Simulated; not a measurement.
# Geometry relaxation of CH$_{5}$GaO (charge −1) (part 1 of 2)

System: CH$_{5}$GaO, charge −1, multiplicity 2.
Method: B3LYP/def2-SVP, UKS.

The geometry comes from this level: PBE0-D4/def2-TZVP. Figures and captions count atoms from 1; the log counts them from 0 in places.

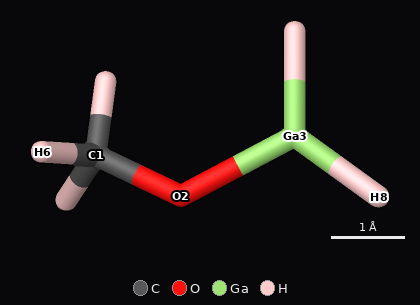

Fig. 1: The starting structure (stick view, seen at a tilt; atoms are numbered from 1 in the order of the input). Sticks mark near contacts. Bond lengths as drawn: C–H 1.10 Å, C–O 1.40 Å, Ga–H 1.55 to 1.56 Å and Ga–O 1.78 Å.

## Key numbers

| quantity | value |
| --- | --- |
| outcome | converged |
| total energy | −2040.904939 hartree |
| basis functions | 85 |
| largest force | 0.011 eV/Å |
| ⟨S²⟩ | 0.751 |
| SCF solution under orbital rotations | stable |
| hardware | 1 thread of AMD EPYC (Zen 5), 64 GiB of memory available, shared host |
| wall time | 43 s |
| peak memory | 0.25 GiB |

## The input
```yaml
crystal:
  periodic: [false, false, false]
  atoms:
    - {symbol: C, position_ang: [-0.616800, 0.972600, -0.422900]}
    - {symbol: O, position_ang: [-0.705300, -0.273500, 0.213500]}
    - {symbol: Ga, position_ang: [0.703200, -1.302000, 0.579300]}
    - {symbol: H, position_ang: [-1.200200, 0.962000, -1.350600]}
    - {symbol: H, position_ang: [0.414200, 1.256200, -0.676600]}
    - {symbol: H, position_ang: [-1.030600, 1.754200, 0.224300]}
    - {symbol: H, position_ang: [2.093900, -0.732800, 0.142900]}
    - {symbol: H, position_ang: [0.341700, -2.636700, 1.290100]}
basis:
  gaussian:
    orbitals: def2-SVP
total_charge: -1
magnetization:
  spin_polarized: true
  initial_magnetization: 1
hamiltonian:
  xc: {name: B3LYP}
relax: {}
```

Launch command:
```bash
dft run in.yaml --threads 1 --pin off --max-ram 3480MiB --events-out events.jsonl --progress --plain --runs-dir runs
```

## What the program printed
```
The last accepted step is kept in runs//last_step.txt (removed where the run ends without a failure and the disk answers)
Functional definition: B3LYP
  name "B3LYP"
  parameter a0 = 0.2
  parameter ax = 0.72
  parameter ac = 0.81
  exchange = (1 - a0 - ax)*slater_x + ax*b88_x + a0*exact_x
  correlation = (1 - ac)*vwn_rpa_c + ac*lyp_c
919 factors; integrals over basis functions are off by at most 3.0e-4 eV
mean field evaluation 1: about -55533.8668 eV, gradient 2.0e1 eV
mean field evaluation 2: about -55534.0973 eV, gradient 2.1e1 eV
mean field evaluation 4: about -55535.1490 eV, gradient 9.8e-1 eV
mean field evaluation 8: about -55535.1680 eV, gradient 1.6e-2 eV
mean field -55535.16799948 eV, -2040.8797808921 hartree, gradient 7.4e-5 eV, S^2 0.752584; 0 other end points of the search recorded, 0 dependent functions left out
the calculation of the forces begins
reference -55535.16823044 eV, -2040.8797893796 hartree; 26, 25 occupied and 59, 60 virtual orbitals, 919 factors
relax step   1: F+E_penalty+E_count = -55535.16799948 eV  Δ(F+E_penalty+E_count) = +0.000e0 eV  max|allowed force component| = 1.798e0 eV/Å  Δτ_max = 0.0000 Å  (27 SCF iters, accepted)
these checks for a lower state are left out or cut short: starts, cluster_reference, orbital_swaps, neighbouring_geometries, increment
919 factors; integrals over basis functions are off by at most 3.1e-4 eV
mean field evaluation 16: about -55535.2432 eV, gradient 2.3e0 eV
mean field -55535.27225115 eV, -2040.8836120700 hartree, gradient 4.8e-5 eV, S^2 0.752696; 0 other end points of the search recorded, 0 dependent functions left out
[... from here on the field's lines of each further geometry are left out, up to the last ...]
relax step   2: F+E_penalty+E_count = -55535.27225115 eV  Δ(F+E_penalty+E_count) = -1.043e-1 eV  max|allowed force component| = 1.074e0 eV/Å  Δτ_max = 0.0330 Å  (30 SCF iters, accepted)
relax step   3: F+E_penalty+E_count = -55535.31729812 eV  Δ(F+E_penalty+E_count) = -4.505e-2 eV  max|allowed force component| = 1.559e-1 eV/Å  Δτ_max = 0.0301 Å  (28 SCF iters, accepted)
relax step   4: F+E_penalty+E_count = -55535.31844540 eV  Δ(F+E_penalty+E_count) = -1.147e-3 eV  max|allowed force component| = 5.379e-2 eV/Å  Δτ_max = 0.0103 Å  (30 SCF iters, accepted)
relax step   5: F+E_penalty+E_count = -55535.34125684 eV  Δ(F+E_penalty+E_count) = -2.281e-2 eV  max|allowed force component| = 5.450e-1 eV/Å  Δτ_max = 0.0553 Å  (31 SCF iters, accepted)
relax step   6: F+E_penalty+E_count = -55535.63623046 eV  Δ(F+E_penalty+E_count) = -2.950e-1 eV  max|allowed force component| = 1.108e0 eV/Å  Δτ_max = 0.1999 Å  (32 SCF iters, accepted)
relax step   7: F+E_penalty+E_count = -55535.80328237 eV  Δ(F+E_penalty+E_count) = -1.671e-1 eV  max|allowed force component| = 3.302e-1 eV/Å  Δτ_max = 0.1949 Å  (31 SCF iters, accepted)
relax step   8: F+E_penalty+E_count = -55535.82870682 eV  Δ(F+E_penalty+E_count) = -2.542e-2 eV  max|allowed force component| = 1.100e-1 eV/Å  Δτ_max = 0.0879 Å  (30 SCF iters, accepted)
relax step   9: F+E_penalty+E_count = -55535.83431022 eV  Δ(F+E_penalty+E_count) = -5.603e-3 eV  max|allowed force component| = 3.965e-2 eV/Å  Δτ_max = 0.0328 Å  (28 SCF iters, accepted)
relax step  10: F+E_penalty+E_count = -55535.84122099 eV  Δ(F+E_penalty+E_count) = -6.911e-3 eV  max|allowed force component| = 7.957e-2 eV/Å  Δτ_max = 0.1124 Å  (29 SCF iters, accepted)
relax step  11: F+E_penalty+E_count = -55535.82749665 eV  Δ(F+E_penalty+E_count) = +1.372e-2 eV  max|allowed force component| = 5.657e-1 eV/Å  Δτ_max = 0.1952 Å  (31 SCF iters, rejected (line search))
relax step  12: F+E_penalty+E_count = -55535.84755634 eV  Δ(F+E_penalty+E_count) = -6.335e-3 eV  max|allowed force component| = 6.565e-2 eV/Å  Δτ_max = 0.0975 Å  (30 SCF iters, accepted)
relax step  13: F+E_penalty+E_count = -55535.84791196 eV  Δ(F+E_penalty+E_count) = -3.556e-4 eV  max|allowed force component| = 2.062e-1 eV/Å  Δτ_max = 0.0973 Å  (31 SCF iters, accepted)
relax step  14: F+E_penalty+E_count = -55535.84911142 eV  Δ(F+E_penalty+E_count) = -1.199e-3 eV  max|allowed force component| = 1.366e-1 eV/Å  Δτ_max = 0.0894 Å  (31 SCF iters, accepted)
relax step  15: F+E_penalty+E_count = -55535.85170703 eV  Δ(F+E_penalty+E_count) = -2.596e-3 eV  max|allowed force component| = 2.758e-2 eV/Å  Δτ_max = 0.0314 Å  (27 SCF iters, accepted)
relax step  16: F+E_penalty+E_count = -55535.85224989 eV  Δ(F+E_penalty+E_count) = -5.429e-4 eV  max|allowed force component| = 2.650e-2 eV/Å  Δτ_max = 0.0247 Å  (29 SCF iters, accepted)
relax step  17: F+E_penalty+E_count = -55535.85233142 eV  Δ(F+E_penalty+E_count) = -8.154e-5 eV  max|allowed force component| = 7.869e-3 eV/Å  Δτ_max = 0.0130 Å  (27 SCF iters, accepted)
the calculation of the forces begins
reference -55535.85257960 eV, -2040.9049387473 hartree; 26, 25 occupied and 59, 60 virtual orbitals, 919 factors
relax step  18: F+E_penalty+E_count = -55535.85233736 eV  Δ(F+E_penalty+E_count) = -5.934e-6 eV  max|allowed force component| = 9.551e-3 eV/Å  Δτ_max = 0.0141 Å  (25 SCF iters, accepted)
919 factors; integrals over basis functions are off by at most 3.4e-4 eV
mean field evaluation 128: about -55535.8517 eV, gradient 2.7e-1 eV
```

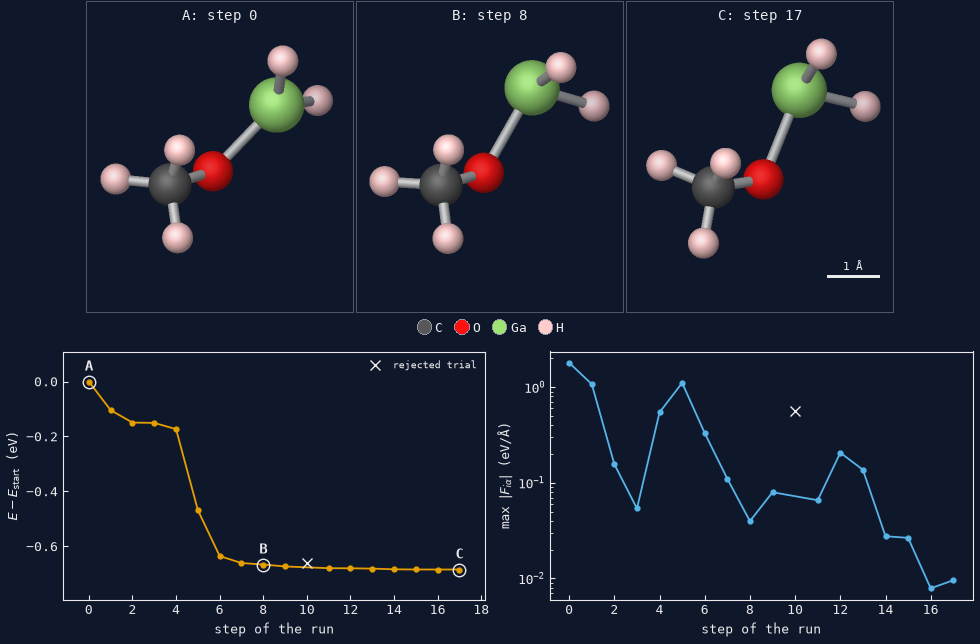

Fig. 2: Frames of the relaxation (ball-and-stick view, seen at a tilt) above the curves, on which the letters mark them (the first geometry is step 0 here and step 1 in the log).

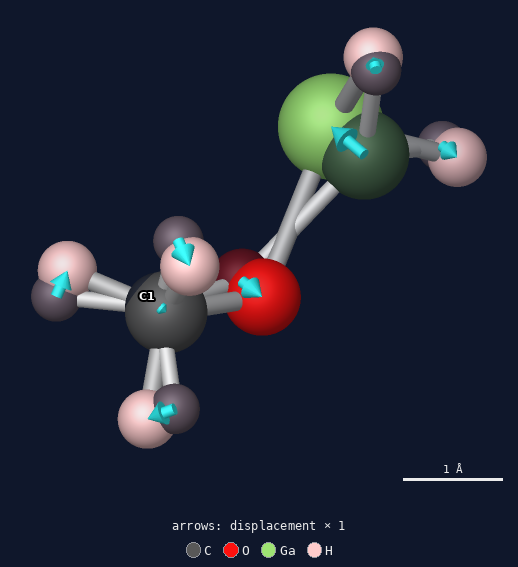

Fig. 3: Start (faint) and end (solid) with the displacements as teal arrows, at true length (ball-and-stick view, seen at a tilt). The two geometries are laid on each other by the best rigid fit. Ga3 moves most after the best rigid fit: 0.50 Å. By element the largest moves are Ga 0.50 Å, H 0.32 Å, O 0.30 Å, C 0.08 Å. Distances before and after: O2–Ga3 1.782 → 1.909 Å, Ga3–H7 1.565 → 1.646 Å, Ga3–H8 1.555 → 1.631 Å, C1–O2 1.402 → 1.368 Å. Among the angles that change: H7–Ga3–H8 130.3° → 112.9°, O2–Ga3–H8 113.9° → 104.1°, O2–Ga3–H7 115.8° → 106.8°. The energy falls by 0.684 eV in 17 geometry steps. Largest force component: 1.8 eV/Å at the start, 0.0096 eV/Å at the end. The line search rejected the trial step at point 10 (counted from 0) and went back. (Atoms are counted from 1 in the order of the input.)

```
mean field -55535.85233736 eV, -2040.9049298452 hartree, gradient 2.5e-5 eV, S^2 0.751004; 1 other end points of the search recorded, 0 dependent functions left out
the calculation of the forces begins
reference -55535.85257960 eV, -2040.9049387473 hartree; 26, 25 occupied and 59, 60 virtual orbitals, 919 factors
Total energy: -55535.85257960 eV, -2040.9049387473 hartree
Atom 0 at    -0.615054     0.990999    -0.348717 Å, force    -0.001619     0.003736    -0.002541 eV/Å
Atom 1 at    -0.626585    -0.117692     0.453439 Å, force     0.004320    -0.002139     0.002753 eV/Å
Atom 2 at     0.597883    -1.552863     0.164155 Å, force    -0.003033    -0.003919    -0.009551 eV/Å
Atom 3 at    -0.954452     0.806411    -1.403051 Å, force    -0.000084     0.000328     0.002465 eV/Å
Atom 4 at     0.387989     1.481799    -0.451915 Å, force    -0.000806    -0.000329     0.001004 eV/Å
Atom 5 at    -1.296946     1.786799     0.043728 Å, force     0.001465    -0.001009    -0.001874 eV/Å
Atom 6 at     2.100023    -0.886560     0.070333 Å, force    -0.002857     0.000590     0.005006 eV/Å
Atom 7 at     0.407242    -2.508894     1.472027 Å, force     0.002616     0.002743     0.002739 eV/Å
Dipole moment:    -0.128943     0.328204    -0.182258 e Å
```

## Trajectory as extended XYZ (Å, eV, eV/Å), 18 frames, from step=1 to step=18
```
8
Properties=species:S:1:pos:R:3:forces:R:3 step=1 energy=-55535.16800
C    -0.6168    0.9726   -0.4229   -0.0702  -1.6543   0.8387
O    -0.7053   -0.2735    0.2135   -1.4924   1.7981  -0.7441
Ga    0.7032   -1.3020    0.5793    1.4444  -1.0505   0.3728
H    -1.2002    0.9620   -1.3506   -0.2636   0.2105  -0.5724
H     0.4142    1.2562   -0.6766    0.3782   0.2182  -0.1504
H    -1.0306    1.7542    0.2243   -0.1798   0.6054   0.2109
H     2.0939   -0.7328    0.1429    0.2553   0.1054  -0.0805
H     0.3417   -2.6367    1.2901   -0.0720  -0.2328   0.1250
8
Properties=species:S:1:pos:R:3:forces:R:3 step=2 energy=-55535.27225
C    -0.6311    0.9696   -0.4199    0.0103  -0.9912   0.4971
O    -0.7230   -0.2654    0.2113   -0.8030   1.0741  -0.4538
Ga    0.7197   -1.3195    0.5863    0.8456  -0.5833   0.2017
H    -1.2092    0.9848   -1.3670   -0.1028   0.1098  -0.2270
H     0.4081    1.2583   -0.6770    0.1407   0.1313  -0.0811
H    -1.0386    1.7817    0.2172   -0.0717   0.2557   0.0623
H     2.1248   -0.7439    0.1452    0.0165   0.0293  -0.0163
H     0.3495   -2.6656    1.3038   -0.0355  -0.0257   0.0170
8
Properties=species:S:1:pos:R:3:forces:R:3 step=3 energy=-55535.31730
C    -0.6381    0.9551   -0.4118    0.0105   0.0163  -0.0094
O    -0.7437   -0.2564    0.2091   -0.1200  -0.0006   0.0147
Ga    0.7436   -1.3368    0.5920    0.1559  -0.1141   0.0356
H    -1.2104    1.0012   -1.3744   -0.0132   0.0097  -0.0381
H     0.4047    1.2556   -0.6753    0.0226   0.0242  -0.0146
H    -1.0399    1.7976    0.2086   -0.0074   0.0373   0.0167
H     2.1382   -0.7384    0.1412   -0.0503  -0.0043   0.0094
H     0.3456   -2.6780    1.3106    0.0019   0.0315  -0.0142
```
